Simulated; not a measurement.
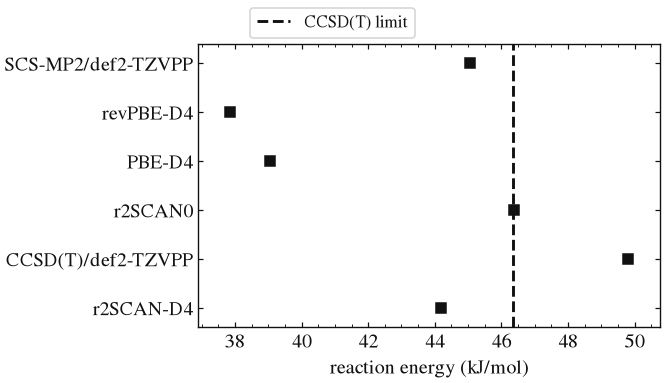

Electronic reaction energy of C₃H₆ClF (CC(Cl)CF) + HCl (Cl) → C₂H₄Cl₂ (CC(Cl)Cl) + CH₃F (CF) (SMILES in brackets) at several levels (functionals in def2-TZVPP unless a basis is named), isolated molecules at PBE0-D4 triple-zeta geometries, minima by their frequencies, no zero-point or thermal terms. The line is frozen-core CCSD(T) at the basis limit (MP2 extrapolated from triple and quadruple zeta, plus CCSD(T) less MP2 in a smaller set). No dispersion term is added to r2SCAN0. The distance of SCS-MP2/def2-TZVPP and CCSD(T)/def2-TZVPP to the limit includes basis error.

Question: Which level comes closest to the line (CCSD(T) limit), and which misses most?

Answer: Closest r2SCAN0 (46.4 kJ/mol), against 46.3 kJ/mol; farthest revPBE-D4 (37.9 kJ/mol).

Question: Give the values.

Answer:
```
             level  kJ/mol  less CCSD(T) limit
SCS-MP2/def2-TZVPP    45.1                −1.3
         revPBE-D4    37.9                −8.5
            PBE-D4    39.0                −7.3
           r2SCAN0    46.4                 0.1
CCSD(T)/def2-TZVPP    49.8                 3.5
         r2SCAN-D4    44.2                −2.2
     CCSD(T) limit    46.3                 0.0
```

Known limits of this run: one conformer of each flexible molecule.
